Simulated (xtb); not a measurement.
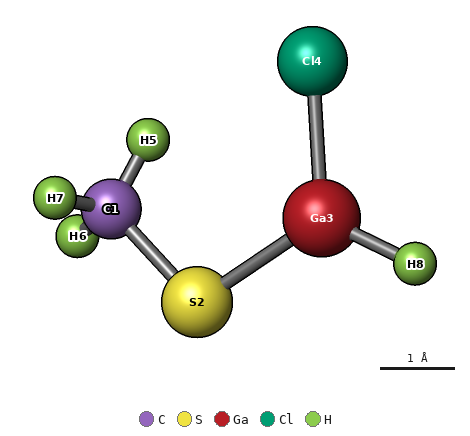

Figure 1. The starting structure (ball-and-stick view, seen at a tilt; atoms are numbered from 1 in the order of the input). Sticks mark near contacts.

Run report: CH4ClGaS, geometry relaxation (part 1 of 2)

System: CH4ClGaS.
Method: GFN1-xTB, ddCOSMO solvent dioxane (xtb 6.7.1).

The geometry comes from this level: PBE0-D4/def2-TZVP.

### The input (coord)
```
$coord
     -0.411771322556      2.528831499974     -0.637971539674  c
      1.420696100494      1.025554367834      1.849097012946  s
      0.855290044006     -2.993515154020      1.204133486612  ga
     -1.624030631503     -4.004518630694     -1.855522081770  cl
     -1.853821328258      1.264793695212     -1.380633906652  h
     -1.309769176978      4.190278708745      0.180468844902  h
      0.844140659870      3.109355365459     -2.160901823510  h
      2.079076682313     -5.120968825123      2.801330007145  h
$end
```

### File .CHRG
```
0
```

### File .UHF
```
0
```

### File xcontrol
```
$opt
   maxdispl=0.1
$end
```

Run on 1 thread of Intel Xeon (Granite Rapids), 176 GiB of memory available, shared host.

Launched with:
```bash
xtb coord --pop --molden --cosmo dioxane -o sloppy --input xcontrol --gfn 1 > coord.out
```

### What the program printed
```
* xtb version 6.7.1
   ID    Z sym.   atoms
    1    6 c      1
    2   16 s      2
    3   31 ga     3
    4   17 cl     4
    5    1 h      5-8

           -------------------------------------------------
          |                Calculation Setup                |
           -------------------------------------------------

          program call               : xtb coord --pop --molden --cosmo dioxane -o sloppy --input xcontrol --gfn 1
          coordinate file            : coord
          omp threads                :                     1

           -------------------------------------------------
          |                 G F N 1 - x T B                 |
           -------------------------------------------------

      * Hamiltonian:
        H0-scaling (s, p, d)           1.850000    2.250000    2.000000
        zeta-weighting                 0.000000
      * Dispersion:
        s8                             2.400000
        a1                             0.630000
        a2                             5.000000
        s9                             0.000000
      * Repulsion:
        kExp                           1.500000
        rExp                           1.000000
      * Coulomb:
        alpha                          2.000000
        third order                    atomic
        anisotropic                    false
      * Halogen bond correction:
        rad-scale                      1.300000
        damping                        0.440000

      * Solvation model:               COSMO
        Solvent                        dioxane
        Parameter file                 internal GFN1-xTB/ALPB+COSMO
        Dielectric constant                2.2099E+00
        Reference state                gsolv [1 M gas/solution]
        Free energy shift                  0.0000E+00 Eh       0.0000E+00 kcal/mol
        Temperature                        2.9815E+02 K
        Density                            1.0300E+00 kg/L
        Solvent mass                       8.8110E+01 g/mol
        vdW Radii scaling                  1.0000E+00
        Surface tension                    1.0000E-05 Eh       1.5569E+01 dyn/cm
        Grid points                               230 per atom

          ...................................................
          :                      SETUP                      :
          :.................................................:
          :  # basis functions                  42          :
          :  # atomic orbitals                  39          :
          :  # shells                           19          :
          :  # electrons                        24          :
          :  # halogen bonds                     1          :
          :  max. iterations                   250          :
          :  Hamiltonian                  GFN1-xTB          :
          :  restarted?                      false          :
          :  GBSA solvation                   true          :
          :  PC potential                    false          :
          :  electronic temp.          300.0000000     K    :
          :  accuracy                    1.0000000          :
          :  -> integral cutoff          0.2500000E+02      :
          :  -> integral neglect         0.1000000E-07      :
          :  -> SCF convergence          0.1000000E-05 Eh   :
          :  -> wf. convergence          0.2000000E-04 e    :
          :  Broyden damping             0.4000000          :
          :  net charge                          0          :
          :  unpaired electrons                  0          :
          ...................................................

 iter      E             dE          RMSdq      gap      omega  full diag
   1    -13.7148979 -0.137149E+02  0.583E+00    5.18       0.0  T
   2    -13.7311902 -0.162923E-01  0.351E+00    5.86       1.0  T
   3    -13.7303208  0.869397E-03  0.942E-01    5.58       1.0  T
   4    -13.7329513 -0.263046E-02  0.169E-01    5.78       1.0  T
   5    -13.7330228 -0.715329E-04  0.179E-02    5.75       2.0  T
   6    -13.7330492 -0.263960E-04  0.768E-03    5.75       4.6  T
   7    -13.7330627 -0.134859E-04  0.516E-03    5.75       6.8  T
   8    -13.7330625  0.168987E-06  0.418E-04    5.75      84.6  T
   9    -13.7330627 -0.118177E-06  0.730E-05    5.75     484.6  T
  10    -13.7330627  0.431479E-08  0.135E-05    5.75    2625.2  T

   *** convergence criteria satisfied after 10 iterations ***

         #    Occupation            Energy/Eh            Energy/eV
      -------------------------------------------------------------
         1        2.0000           -0.9009731             -24.5167
       ...           ...                  ...                  ...
         6        2.0000           -0.5317768             -14.4704
         7        2.0000           -0.5005775             -13.6214
         8        2.0000           -0.4776384             -12.9972
         9        2.0000           -0.4765568             -12.9678
        10        2.0000           -0.4660182             -12.6810
        11        2.0000           -0.4294349             -11.6855
        12        2.0000           -0.4137331             -11.2583 (HOMO)
        13                         -0.2024071              -5.5078 (LUMO)
        14                         -0.1971134              -5.3637
        15                         -0.1586174              -4.3162
        16                         -0.1116993              -3.0395
        17                         -0.0906852              -2.4677
       ...                                ...                  ...
        39                          0.8857625              24.1028
      -------------------------------------------------------------
                  HL-Gap            0.2113260 Eh            5.7505 eV
             Fermi-level           -0.3080701 Eh           -8.3830 eV

 SCC (total)                   0 d,  0 h,  0 min,  0.040 sec
 SCC setup                      ...        0 min,  0.000 sec (  0.786%)
 Dispersion                     ...        0 min,  0.000 sec (  0.086%)
 classical contributions        ...        0 min,  0.000 sec (  0.053%)
 integral evaluation            ...        0 min,  0.002 sec (  4.451%)
 iterations                     ...        0 min,  0.031 sec ( 78.743%)
 molecular gradient             ...        0 min,  0.005 sec ( 12.315%)
 printout                       ...        0 min,  0.001 sec (  3.551%)

         :::::::::::::::::::::::::::::::::::::::::::::::::::::
         ::                     SUMMARY                     ::
         :::::::::::::::::::::::::::::::::::::::::::::::::::::
         :: total energy             -13.655126040639 Eh    ::
         :: total w/o Gsasa/hb       -13.639844868920 Eh    ::
         :: gradient norm              0.014278009815 Eh/a0 ::
         :: HOMO-LUMO gap              5.750473228189 eV    ::
         ::.................................................::
         :: SCC energy               -13.733062662815 Eh    ::
         :: -> electrostatic           0.007238832961 Eh    ::
         :: -> Gsolv                  -0.016558288653 Eh    ::
         ::    -> Gelec               -0.001277116935 Eh    ::
         ::    -> Gsasa               -0.015281171719 Eh    ::
         ::    -> Ghb                  0.000000000000 Eh    ::
         ::    -> Gshift               0.000000000000 Eh    ::
         :: repulsion energy           0.080899341287 Eh    ::
         :: dispersion energy         -0.002962719112 Eh    ::
         :: halogen bond corr.         0.000000000000 Eh    ::
         :: add. restraining           0.000000000000 Eh    ::
         :: total charge              -0.000000000000 e     ::
         :::::::::::::::::::::::::::::::::::::::::::::::::::::

      -----------------------------------------------------------
     |                   =====================                   |
     |                        A N C O P T                        |
     |                   =====================                   |
     |               Approximate Normal Coordinate               |
     |                Rational Function Optimizer                |
      -----------------------------------------------------------
      -----------------------------------------------------------
     |                   =====================                   |
     |                        A N C O P T                        |
     |                   =====================                   |
     |               Approximate Normal Coordinate               |
     |                Rational Function Optimizer                |
      -----------------------------------------------------------

          ...................................................
          :                      SETUP                      :
          :.................................................:
          :   optimization level            sloppy          :
          :   max. optcycles                   200          :
          :   ANC micro-cycles                  20          :
          :   degrees of freedom                18          :
          :.................................................:
          :   RF solver                   davidson          :
          :   write xtbopt.log                true          :
          :   linear?                        false          :
          :   energy convergence         0.1000000E-03 Eh   :
          :   grad. convergence          0.6000000E-02 Eh/α :
          :   maxmium RF displ.          0.1000000          :
          :   Hlow (freq-cutoff)         0.1000000E-01      :
          :   Hmax (freq-cutoff)         5.0000000          :
          :   S6 in model hess.         20.0000000          :
          ...................................................

generating ANC from exact Hessian ...
Using Lindh-Hessian (1995)
 Shifting diagonal of input Hessian by    1.0406802829220095E-002
 Lowest  eigenvalues of input Hessian
    0.010000    0.000000    0.000000    0.000000    0.000000    0.000000
    0.000000    0.011515    0.012510    0.012829    0.014927    0.016585
    0.058039    0.072505    0.124137    0.129227    0.129743    0.140119
 Highest eigenvalues
    0.251587    0.389362    0.419694    1.029402    1.096807    1.105767

........................................................................
.............................. CYCLE    1 ..............................
........................................................................

 iter      E             dE          RMSdq      gap      omega  full diag
   1    -13.7330627 -0.137331E+02  0.138E-06    5.75       0.0  T
   2    -13.7330627  0.151255E-09  0.367E-07    5.75   96311.8  T
   3    -13.7330627 -0.997975E-10  0.152E-07    5.75  100000.0  T
     SCC iter.                  ...        0 min,  0.005 sec
     gradient                   ...        0 min,  0.005 sec
 * total energy  :   -13.6551260 Eh     change       -0.3649546E-08 Eh
   gradient norm :     0.0142751 Eh/α   predicted     0.0000000E+00 (-100.00%)
   displ. norm   :     0.1719161 α      lambda       -0.1252173E-02
   maximum displ.:     0.1000000 α      in ANC's #3, #5, #4, ...

........................................................................
.............................. CYCLE    2 ..............................
........................................................................

 iter      E             dE          RMSdq      gap      omega  full diag
   1    -13.7323431 -0.137323E+02  0.898E-02    5.62       0.0  T
   2    -13.7324557 -0.112591E-03  0.422E-02    5.62       1.0  T
   3    -13.7325446 -0.889588E-04  0.558E-03    5.62       6.3  T
   4    -13.7325468 -0.215991E-05  0.158E-03    5.62      22.3  T
   5    -13.7325458  0.102932E-05  0.315E-04    5.62     112.2  T
   6    -13.7325452  0.601089E-06  0.146E-04    5.62     241.6  T
   7    -13.7325449  0.256564E-06  0.205E-05    5.62    1723.6  T
     SCC iter.                  ...        0 min,  0.023 sec
     gradient                   ...        0 min,  0.005 sec
 * total energy  :   -13.6557615 Eh     change       -0.6355033E-03 Eh
   gradient norm :     0.0040583 Eh/α   predicted    -0.6240115E-03 (  -1.81%)
   displ. norm   :     0.1305787 α      lambda       -0.2712448E-03
   maximum displ.:     0.1000000 α      in ANC's #3, #4, #5, ...

........................................................................
.............................. CYCLE    3 ..............................
........................................................................

 iter      E             dE          RMSdq      gap      omega  full diag
   1    -13.7332973 -0.137333E+02  0.217E-02    5.63       0.0  T
   2    -13.7333175 -0.201867E-04  0.118E-02    5.64       3.0  T
   3    -13.7333358 -0.182680E-04  0.482E-03    5.63       7.3  T
   4    -13.7333413 -0.549105E-05  0.111E-03    5.64      31.9  T
   5    -13.7333406  0.609119E-06  0.307E-04    5.64     115.1  T
   6    -13.7333400  0.630201E-06  0.437E-05    5.64     809.0  T
   7    -13.7333399  0.738932E-07  0.764E-06    5.64    4628.6  T
     SCC iter.                  ...        0 min,  0.019 sec
     gradient                   ...        0 min,  0.005 sec
 * total energy  :   -13.6559242 Eh     change       -0.1626548E-03 Eh
   gradient norm :     0.0027409 Eh/α   predicted    -0.1362061E-03 ( -16.26%)
   displ. norm   :     0.1297604 α      lambda       -0.1387088E-03
   maximum displ.:     0.1000000 α      in ANC's #3, #4, #6, ...

........................................................................
.............................. CYCLE    4 ..............................
........................................................................

 iter      E             dE          RMSdq      gap      omega  full diag
   1    -13.7331070 -0.137331E+02  0.202E-02    5.61       0.0  T
   2    -13.7330901  0.169152E-04  0.879E-03    5.60       4.0  T
   3    -13.7330787  0.113930E-04  0.398E-03    5.60       8.9  T
   4    -13.7330718  0.697566E-05  0.924E-04    5.60      38.3  T
   5    -13.7330714  0.393339E-06  0.164E-04    5.60     215.0  T
   6    -13.7330716 -0.230546E-06  0.375E-05    5.60     944.1  T
     SCC iter.                  ...        0 min,  0.016 sec
     gradient                   ...        0 min,  0.005 sec
 * total energy  :   -13.6560177 Eh     change       -0.9346015E-04 Eh
   gradient norm :     0.0025841 Eh/α   predicted    -0.7026840E-04 ( -24.81%)
   displ. norm   :     0.1003161 α      lambda       -0.6319037E-04
   maximum displ.:     0.0749222 α      in ANC's #3, #4, #2, ...

   *** GEOMETRY OPTIMIZATION CONVERGED AFTER 4 ITERATIONS ***

------------------------------------------------------------------------
 total energy gain   :        -0.0008916 Eh       -0.5595 kcal/mol
 total RMSD          :         0.1415652 a0        0.0749 Å
 total power (kW/mol):        -0.5852382 (step)  -25.5942 (real)
------------------------------------------------------------------------
```

Cost: the xtb run behind this (8 atoms in its input) took 0.17 s of wall time on one thread of Intel Xeon 6975P-C (Granite Rapids). The machine was shared, so the time is rough.
